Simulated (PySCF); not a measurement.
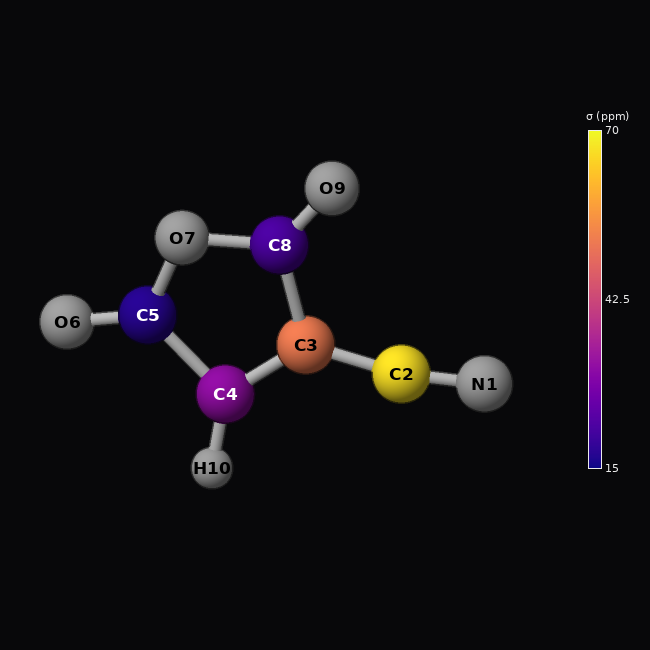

Atoms are coloured by their isotropic NMR shieldings (C only, the others grey). Geometry: a distorted geometry made from a computed GFN2-xTB structure, not a minimum. Properties computed with GIAO PBE0/pcSseg-1 NMR shielding, non-relativistic, gas phase (PySCF 2.14.0).

### Which C atom is the most shielded (lowest chemical shift)?

C2 (66.6 ppm).

### Which C atom is the least shielded (highest chemical shift)?

C5 (17.6 ppm).

### How wide is the range of C shifts?

49.0 ppm.

List the isotropic NMR shieldings of the C atoms.

```tsv
atom	σ (ppm)
C2	66.6
C3	52.1
C4	31.7
C5	17.6
C8	21.9
```

The PBE0/pcSseg-1 NMR shielding run behind this (10 atoms in its input) took 14 s of wall time on one thread (processor not recorded).
